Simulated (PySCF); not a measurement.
# C2H7FSi2: core binding energies at several levels of theory, part 2 of 4

PySCF 2.14.0. Atoms count from 0. Earlier steps stand in the parts before.

### Step 5. Core-electron binding energies: PBE0, X2C

Job settings and geometry (Å):

```
{"job": {"kind": "xps", "xc": "PBE0"}, "charge": 0, "multiplicity": 1}
F     -2.171531     1.758964     0.356340
C     -1.451257     0.621256     0.156929
C     -0.819932     0.000986     1.379128
Si     0.439810     0.648491     0.131931
Si     1.542580    -0.857941    -1.246322
H     -1.973967    -0.069194    -0.519220
H     -0.987816    -1.064734     1.568341
H     -0.899518     0.620385     2.280982
H      1.076249     1.930135     0.531978
H      2.743132    -1.439807    -0.572287
H      0.572811    -1.957013    -1.545356
H      1.971433    -0.217806    -2.526635
```

Method: delta-SCF UKS PBE0, pcX-2 on the ionised atom, pcseg-1 elsewhere, spin-free X2C.

Output:

```text
ground state, core basis on atom 0 (F), 144 functions
  cycle   1  E = -759.93576997  |g| = 4.83e-01
  cycle   2  E = -759.89460204  |g| = 7.03e-01
  cycle   3  E = -759.97923264  |g| = 4.42e-02
  cycle   4  E = -759.97945170  |g| = 2.29e-02
  cycle   5  E = -759.97956323  |g| = 6.25e-03
  cycle   6  E = -759.97957346  |g| = 1.28e-03
  cycle   7  E = -759.97957278  |g| = 4.15e-04
  E(ground) = -759.97944079 Eh
hole in F 1s of atom 0
  cycle   1  E = -733.66389117  |g| = 2.60e+00
  cycle   2  E = -733.56551153  |g| = 2.13e+00
  cycle   3  E = -734.50301490  |g| = 4.15e-01
  cycle   4  E = -734.54331842  |g| = 2.59e-01
  cycle   5  E = -734.57738564  |g| = 2.52e-02
  cycle   6  E = -734.57763984  |g| = 8.08e-03
  cycle   7  E = -734.57768169  |g| = 1.48e-03
  cycle   8  E = -734.57768326  |g| = 7.53e-04
  cycle   9  E = -734.57768301  |g| = 2.19e-04
  E(ion) = -734.57743042 Eh   <S^2> = 0.7558   hole on atom = 1.000   binding energy = 691.224 eV
ground state, core basis on atom 1 (C), 144 functions
  cycle   1  E = -759.93316478  |g| = 8.89e-02
  cycle   2  E = -759.93216334  |g| = 1.03e-01
  cycle   3  E = -759.93388806  |g| = 1.70e-02
  cycle   4  E = -759.93393747  |g| = 4.12e-03
  cycle   5  E = -759.93393877  |g| = 4.02e-04
  E(ground) = -759.93339516 Eh
hole in C 1s of atom 1
  cycle   1  E = -748.63575104  |g| = 1.52e+00
  cycle   2  E = -746.92610825  |g| = 2.21e+00
  cycle   3  E = -749.08621454  |g| = 4.83e-01
  cycle   4  E = -749.19592169  |g| = 2.26e-01
  cycle   5  E = -749.21101824  |g| = 8.81e-02
  cycle   6  E = -749.21371984  |g| = 1.40e-02
  cycle   7  E = -749.21382200  |g| = 6.95e-03
  cycle   8  E = -749.21385879  |g| = 3.08e-03
  cycle   9  E = -749.21386637  |g| = 1.02e-03
  cycle  10  E = -749.21386799  |g| = 2.30e-04
  E(ion) = -749.21340708 Eh   <S^2> = 0.7675   hole on atom = 1.000   binding energy = 291.706 eV
ground state, core basis on atom 2 (C), 144 functions
  cycle   1  E = -759.92994361  |g| = 6.00e-02
  cycle   2  E = -759.92990456  |g| = 2.33e-02
  cycle   3  E = -759.92992641  |g| = 2.08e-02
  cycle   4  E = -759.93002829  |g| = 1.46e-03
  cycle   5  E = -759.93002871  |g| = 3.60e-04
  E(ground) = -759.92989911 Eh
hole in C 1s of atom 2
  cycle   1  E = -748.70219483  |g| = 1.52e+00
  cycle   2  E = -748.16434908  |g| = 1.74e+00
  cycle   3  E = -749.24663287  |g| = 2.92e-01
  cycle   4  E = -749.27392807  |g| = 1.55e-01
  cycle   5  E = -749.28145973  |g| = 3.21e-02
  cycle   6  E = -749.28185787  |g| = 4.68e-03
  cycle   7  E = -749.28187419  |g| = 2.31e-03
  cycle   8  E = -749.28187929  |g| = 1.13e-03
  cycle   9  E = -749.28188101  |g| = 3.67e-04
  E(ion) = -749.28174855 Eh   <S^2> = 0.7652   hole on atom = 1.000   binding energy = 289.751 eV
ground state, core basis on atom 3 (Si), 155 functions
  cycle   1  E = -759.99425465  |g| = 2.07e-01
  cycle   2  E = -759.99424241  |g| = 2.89e-02
  cycle   3  E = -759.99413117  |g| = 3.19e-02
  cycle   4  E = -759.99438397  |g| = 5.66e-03
  cycle   5  E = -759.99438950  |g| = 8.23e-04
  cycle   6  E = -759.99439087  |g| = 1.53e-04
  E(ground) = -759.99420411 Eh
hole in Si 1s of atom 3
  cycle   1  E = -691.13747003  |g| = 4.39e+00
  cycle   2  E = -691.40611606  |g| = 1.99e+00
  cycle   3  E = -691.91559668  |g| = 7.32e-01
  cycle   4  E = -692.18031721  |g| = 3.09e-01
  cycle   5  E = -692.22960367  |g| = 8.31e-02
  cycle   6  E = -692.23320510  |g| = 1.36e-02
  cycle   7  E = -692.23328093  |g| = 7.67e-03
  cycle   8  E = -692.23330392  |g| = 1.08e-03
  cycle   9  E = -692.23330384  |g| = 2.85e-04
  E(ion) = -692.23313970 Eh   <S^2> = 0.7523   hole on atom = 1.000   binding energy = 1843.872 eV
hole in Si 2p of atom 3
  cycle   1  E = -755.74629205  |g| = 1.23e+00
  cycle   2  E = -755.67847577  |g| = 1.04e+00
  cycle   3  E = -756.04785750  |g| = 2.63e-01
  cycle   4  E = -756.08407450  |g| = 9.70e-02
  cycle   5  E = -756.08814660  |g| = 2.87e-02
  cycle   6  E = -756.08862311  |g| = 4.88e-03
  cycle   7  E = -756.08863315  |g| = 1.52e-03
  cycle   8  E = -756.08863462  |g| = 4.17e-04
  E(ion) = -756.08846678 Eh   <S^2> = 0.7527   hole on atom = 1.002   binding energy = 106.281 eV
  2p3/2 = 106.061 eV   2p1/2 = 106.677 eV
ground state, core basis on atom 4 (Si), 155 functions
  cycle   1  E = -759.99079853  |g| = 2.07e-01
  cycle   2  E = -759.99081786  |g| = 2.41e-02
  cycle   3  E = -759.99075360  |g| = 2.45e-02
  cycle   4  E = -759.99089960  |g| = 6.04e-03
  cycle   5  E = -759.99090789  |g| = 5.12e-04
  cycle   6  E = -759.99090806  |g| = 1.49e-04
  E(ground) = -759.99060124 Eh
hole in Si 1s of atom 4
  cycle   1  E = -691.12510989  |g| = 4.38e+00
  cycle   2  E = -691.33941238  |g| = 1.97e+00
  cycle   3  E = -691.87741066  |g| = 7.21e-01
  cycle   4  E = -692.14414801  |g| = 3.33e-01
  cycle   5  E = -692.20664524  |g| = 1.06e-01
  cycle   6  E = -692.21296384  |g| = 1.91e-02
  cycle   7  E = -692.21307925  |g| = 1.19e-02
  cycle   8  E = -692.21312967  |g| = 1.30e-03
  cycle   9  E = -692.21313093  |g| = 3.63e-04
  E(ion) = -692.21284603 Eh   <S^2> = 0.7520   hole on atom = 1.000   binding energy = 1844.327 eV
hole in Si 2p of atom 4
  cycle   1  E = -755.73450066  |g| = 1.22e+00
  cycle   2  E = -755.64794160  |g| = 1.01e+00
  cycle   3  E = -756.00933199  |g| = 3.08e-01
  cycle   4  E = -756.06495939  |g| = 1.06e-01
  cycle   5  E = -756.07073748  |g| = 3.29e-02
  cycle   6  E = -756.07134008  |g| = 1.05e-02
  cycle   7  E = -756.07138510  |g| = 2.14e-03
  cycle   8  E = -756.07138714  |g| = 6.64e-04
  cycle   9  E = -756.07138729  |g| = 2.18e-04
  E(ion) = -756.07113432 Eh   <S^2> = 0.7535   hole on atom = 1.002   binding energy = 106.654 eV
  2p3/2 = 106.438 eV   2p1/2 = 107.053 eV
```

Run time: 45 s. Hardware: 1 thread of Arm Neoverse V1, shared host; peak memory 0.64 GiB.

The holes in one table. −ε is the ground-state orbital energy:

| hole | stands for | environment | ΔSCF (eV; 2p as the shell's mean) | −ε (eV) | ⟨S²⟩ |
| --- | --- | --- | --- | --- | --- |
| F1s on F0 | F0 | fluorine on an sp3 carbon | 691.22 | 674.3 | 0.756 |
| C1s on C1 | C1 | three-membered-ring carbon bearing a halogen | 291.71 | 280.5 | 0.767 |
| C1s on C2 | C2 | three-membered-ring carbon | 289.75 | 278.5 | 0.765 |
| Si1s on Si3 | Si3 | silicon bonded to 2 C, Si, H, in a 3-membered ring | 1843.87 | 1806.7 | 0.752 |
| Si2p on Si3 | Si3 | silicon bonded to 2 C, Si, H, in a 3-membered ring | 106.27 | 99.6 | 0.753 |
| Si1s on Si4 | Si4 | silicon bonded to Si, 3 H | 1844.33 | 1806.9 | 0.752 |
| Si2p on Si4 | Si4 | silicon bonded to Si, 3 H | 106.64 | 99.8 | 0.753 |

With the spin-orbit splitting: Si3 2p3/2 106.06, 2p1/2 106.68 eV; Si4 2p3/2 106.44, 2p1/2 107.05 eV. The table gives each 2p level as the mean over the whole 2p shell (two parts 2p3/2, one part 2p1/2), which differs a little from the single hole in the log.

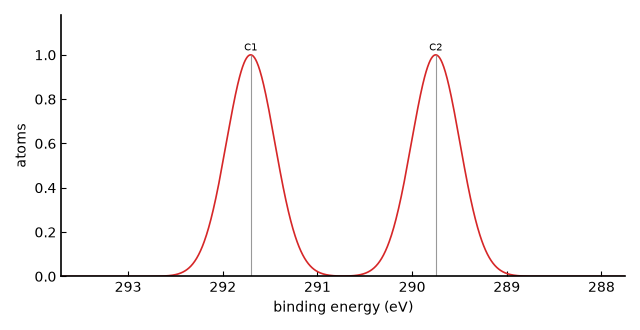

The C1s photoelectron lines, weighted by the number of atoms. Lines are broadened to a width of 0.60 eV (Gaussian).

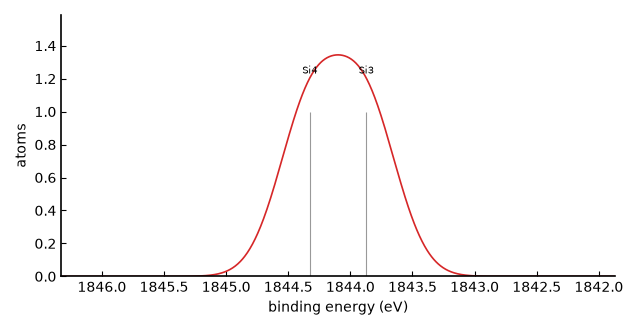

The Si1s photoelectron lines, weighted by the number of atoms. Lines are broadened to a width of 0.60 eV (Gaussian).

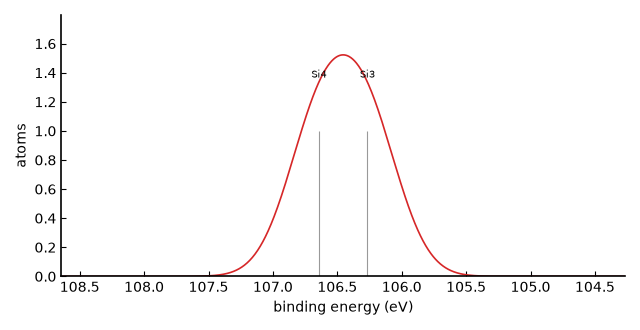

The Si2p photoelectron lines, weighted by the number of atoms. Lines are broadened to a width of 0.60 eV (Gaussian).

### Step 6. X-ray photoelectron lines: PBE, X2C

The job, as its differences from that of step 5:

```diff
@@ -1,2 +1,2 @@
-{"job": {"kind": "xps", "xc": "PBE0"}, "charge": 0, "multiplicity": 1}
+{"job": {"kind": "xps", "xc": "PBE"}, "charge": 0, "multiplicity": 1}
 F     -2.171531     1.758964     0.356340
```

Level: delta-SCF UKS PBE, pcX-2 on the ionised atom, pcseg-1 elsewhere, spin-free X2C.

Output:

```text
ground state, core basis on atom 0 (F), 144 functions
  cycle   1  E = -759.85241133  |g| = 5.60e-01
  cycle   2  E = -759.62261733  |g| = 1.15e+00
  cycle   3  E = -759.91484927  |g| = 1.12e-01
  cycle   4  E = -759.91782695  |g| = 6.23e-02
  cycle   5  E = -759.91886975  |g| = 1.44e-02
  cycle   6  E = -759.91891442  |g| = 5.83e-03
  cycle   7  E = -759.91892322  |g| = 1.66e-03
  cycle   8  E = -759.91892467  |g| = 3.48e-04
  E(ground) = -759.91871887 Eh
hole in F 1s of atom 0
  cycle   1  E = -733.60663146  |g| = 2.61e+00
  cycle   2  E = -732.23572529  |g| = 2.74e+00
  cycle   3  E = -733.89877726  |g| = 9.82e-01
  cycle   4  E = -734.33241416  |g| = 6.02e-01
  cycle   5  E = -734.52030461  |g| = 8.79e-02
  cycle   6  E = -734.52210914  |g| = 6.23e-02
  cycle   7  E = -734.52431306  |g| = 1.57e-02
  cycle   8  E = -734.52446956  |g| = 3.27e-03
  cycle   9  E = -734.52447623  |g| = 5.39e-04
  cycle  10  E = -734.52447912  |g| = 1.19e-04
  E(ion) = -734.52411632 Eh   <S^2> = 0.7547   hole on atom = 1.000   binding energy = 691.022 eV
ground state, core basis on atom 1 (C), 144 functions
  cycle   1  E = -759.87239691  |g| = 9.70e-02
  cycle   2  E = -759.86986991  |g| = 1.35e-01
  cycle   3  E = -759.87290771  |g| = 3.44e-02
  cycle   4  E = -759.87309874  |g| = 1.28e-02
  cycle   5  E = -759.87315020  |g| = 1.11e-03
  cycle   6  E = -759.87315144  |g| = 3.53e-04
  E(ground) = -759.87240512 Eh
hole in C 1s of atom 1
  cycle   1  E = -748.58907178  |g| = 1.53e+00
  cycle   2  E = -744.30162204  |g| = 2.93e+00
  cycle   3  E = -748.20457907  |g| = 1.38e+00
  cycle   4  E = -749.06927676  |g| = 5.11e-01
  cycle   5  E = -749.14178536  |g| = 2.52e-01
  cycle   6  E = -749.16654855  |g| = 4.59e-02
  cycle   7  E = -749.16782208  |g| = 1.87e-02
  cycle   8  E = -749.16799395  |g| = 4.77e-03
  cycle   9  E = -749.16801079  |g| = 8.56e-04
  cycle  10  E = -749.16801003  |g| = 2.55e-04
  E(ion) = -749.16737548 Eh   <S^2> = 0.7638   hole on atom = 1.000   binding energy = 291.299 eV
ground state, core basis on atom 2 (C), 144 functions
  cycle   1  E = -759.86948271  |g| = 7.44e-02
  cycle   2  E = -759.86927219  |g| = 3.82e-02
  cycle   3  E = -759.86919708  |g| = 4.23e-02
  cycle   4  E = -759.86958474  |g| = 2.61e-03
  cycle   5  E = -759.86958588  |g| = 1.10e-03
  cycle   6  E = -759.86958632  |g| = 1.79e-04
  E(ground) = -759.86937881 Eh
hole in C 1s of atom 2
  cycle   1  E = -748.65385883  |g| = 1.53e+00
  cycle   2  E = -747.36344820  |g| = 2.21e+00
  cycle   3  E = -749.15625995  |g| = 4.31e-01
  cycle   4  E = -749.18720915  |g| = 3.72e-01
  cycle   5  E = -749.23197088  |g| = 7.25e-02
  cycle   6  E = -749.23417628  |g| = 1.07e-02
  cycle   7  E = -749.23426616  |g| = 2.52e-03
  cycle   8  E = -749.23427108  |g| = 6.37e-04
  cycle   9  E = -749.23427119  |g| = 4.55e-04
  E(ion) = -749.23406095 Eh   <S^2> = 0.7623   hole on atom = 1.000   binding energy = 289.402 eV
ground state, core basis on atom 3 (Si), 155 functions
  cycle   1  E = -759.93452524  |g| = 2.66e-01
  cycle   2  E = -759.93444446  |g| = 4.35e-02
  cycle   3  E = -759.93389517  |g| = 5.62e-02
  cycle   4  E = -759.93462254  |g| = 1.78e-02
  cycle   5  E = -759.93472053  |g| = 2.80e-03
  cycle   6  E = -759.93472146  |g| = 5.02e-04
  cycle   7  E = -759.93472234  |g| = 1.65e-04
  E(ground) = -759.93444124 Eh
hole in Si 1s of atom 3
  cycle   1  E = -691.11172464  |g| = 4.42e+00
  cycle   2  E = -690.60076292  |g| = 2.53e+00
  cycle   3  E = -691.18033163  |g| = 1.25e+00
  cycle   4  E = -692.03158464  |g| = 5.94e-01
  cycle   5  E = -692.18007137  |g| = 2.58e-01
  cycle   6  E = -692.21504102  |g| = 4.45e-02
  cycle   7  E = -692.21601552  |g| = 1.42e-02
  cycle   8  E = -692.21606943  |g| = 7.35e-03
  cycle   9  E = -692.21610003  |g| = 1.38e-03
  cycle  10  E = -692.21610163  |g| = 5.64e-04
  cycle  11  E = -692.21610181  |g| = 1.29e-04
  E(ion) = -692.21585399 Eh   <S^2> = 0.7517   hole on atom = 1.000   binding energy = 1842.717 eV
hole in Si 2p of atom 3
  cycle   1  E = -755.69659615  |g| = 1.24e+00
  cycle   2  E = -755.12891778  |g| = 1.47e+00
  cycle   3  E = -755.89494161  |g| = 4.97e-01
  cycle   4  E = -756.02169453  |g| = 2.01e-01
  cycle   5  E = -756.03720418  |g| = 8.18e-02
  cycle   6  E = -756.04124456  |g| = 2.40e-02
  cycle   7  E = -756.04152458  |g| = 3.95e-03
  cycle   8  E = -756.04152973  |g| = 1.02e-03
  cycle   9  E = -756.04153081  |g| = 5.05e-04
  cycle  10  E = -756.04152988  |g| = 7.63e-05
  E(ion) = -756.04127732 Eh   <S^2> = 0.7517   hole on atom = 1.002   binding energy = 105.938 eV
  2p3/2 = 105.711 eV   2p1/2 = 106.334 eV
ground state, core basis on atom 4 (Si), 155 functions
  cycle   1  E = -759.93132982  |g| = 2.66e-01
  cycle   2  E = -759.93105930  |g| = 4.86e-02
  cycle   3  E = -759.92964963  |g| = 7.80e-02
  cycle   4  E = -759.93149210  |g| = 1.68e-02
  cycle   5  E = -759.93156490  |g| = 2.20e-03
  cycle   6  E = -759.93156768  |g| = 5.78e-04
  cycle   7  E = -759.93156789  |g| = 1.73e-04
  E(ground) = -759.93112475 Eh
hole in Si 1s of atom 4
  cycle   1  E = -691.09989743  |g| = 4.42e+00
  cycle   2  E = -688.27103066  |g| = 3.11e+00
  cycle   3  E = -676.14994511  |g| = 3.82e+00
  cycle   4  E = -691.96094333  |g| = 6.73e-01
  cycle   5  E = -691.88455765  |g| = 8.70e-01
  cycle   6  E = -692.18390379  |g| = 1.60e-01
  cycle   7  E = -692.19640274  |g| = 4.63e-02
  cycle   8  E = -692.19705792  |g| = 2.12e-02
  cycle   9  E = -692.19729801  |g| = 3.70e-03
  cycle  10  E = -692.19730634  |g| = 9.43e-04
  cycle  11  E = -692.19730687  |g| = 2.34e-04
  E(ion) = -692.19690492 Eh   <S^2> = 0.7515   hole on atom = 1.000   binding energy = 1843.142 eV
hole in Si 2p of atom 4
  cycle   1  E = -755.68533598  |g| = 1.23e+00
  cycle   2  E = -753.89284916  |g| = 1.97e+00
  cycle   3  E = -755.68242007  |g| = 7.46e-01
  cycle   4  E = -755.98910551  |g| = 2.62e-01
  cycle   5  E = -756.01438855  |g| = 1.28e-01
  cycle   6  E = -756.02403190  |g| = 5.08e-02
  cycle   7  E = -756.02570360  |g| = 1.43e-02
  cycle   8  E = -756.02577419  |g| = 5.10e-03
  cycle   9  E = -756.02578880  |g| = 1.10e-03
  cycle  10  E = -756.02578974  |g| = 2.44e-04
  E(ion) = -756.02542794 Eh   <S^2> = 0.7521   hole on atom = 1.002   binding energy = 106.279 eV
  2p3/2 = 106.058 eV   2p1/2 = 106.681 eV
```

It took 24 s on 1 thread of Arm Neoverse V1, shared host; peak memory 0.63 GiB.

The holes in one table. −ε is the ground-state orbital energy:

| hole | stands for | environment | ΔSCF (eV; 2p as the shell's mean) | −ε (eV) | ⟨S²⟩ |
| --- | --- | --- | --- | --- | --- |
| F1s on F0 | F0 | fluorine on an sp3 carbon | 691.02 | 660.4 | 0.755 |
| C1s on C1 | C1 | three-membered-ring carbon bearing a halogen | 291.30 | 271.2 | 0.764 |
| C1s on C2 | C2 | three-membered-ring carbon | 289.40 | 269.3 | 0.762 |
| Si1s on Si3 | Si3 | silicon bonded to 2 C, Si, H, in a 3-membered ring | 1842.72 | 1783.5 | 0.752 |
| Si2p on Si3 | Si3 | silicon bonded to 2 C, Si, H, in a 3-membered ring | 105.92 | 94.1 | 0.752 |
| Si1s on Si4 | Si4 | silicon bonded to Si, 3 H | 1843.14 | 1783.7 | 0.752 |
| Si2p on Si4 | Si4 | silicon bonded to Si, 3 H | 106.27 | 94.3 | 0.752 |

With the spin-orbit splitting: Si3 2p3/2 105.71, 2p1/2 106.33 eV; Si4 2p3/2 106.06, 2p1/2 106.68 eV. The table gives each 2p level as the mean over the whole 2p shell (two parts 2p3/2, one part 2p1/2), which differs a little from the single hole in the log.

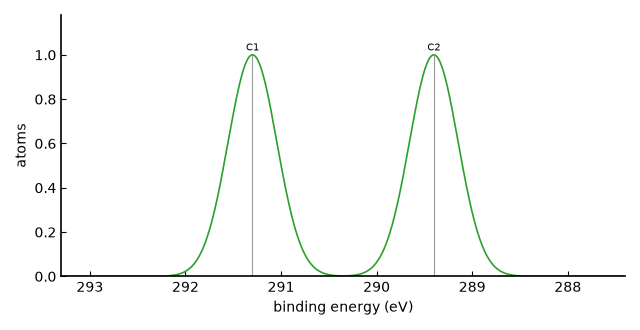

The C1s photoelectron lines, weighted by the number of atoms. Lines are broadened to a width of 0.60 eV (Gaussian).

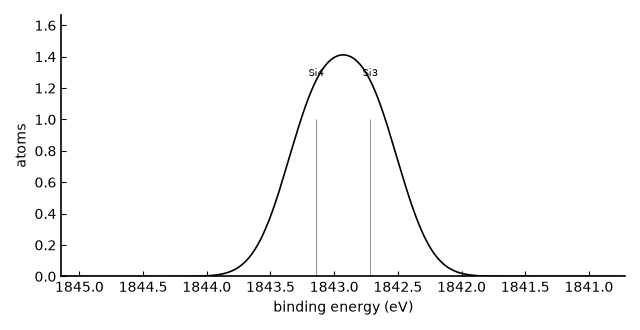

The Si1s photoelectron lines, weighted by the number of atoms. Lines are broadened to a width of 0.60 eV (Gaussian).

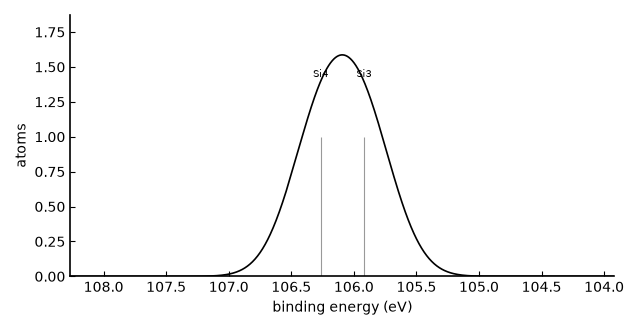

The Si2p photoelectron lines, weighted by the number of atoms. Lines are broadened to a width of 0.60 eV (Gaussian).

(Continued in part 3 of 4.)
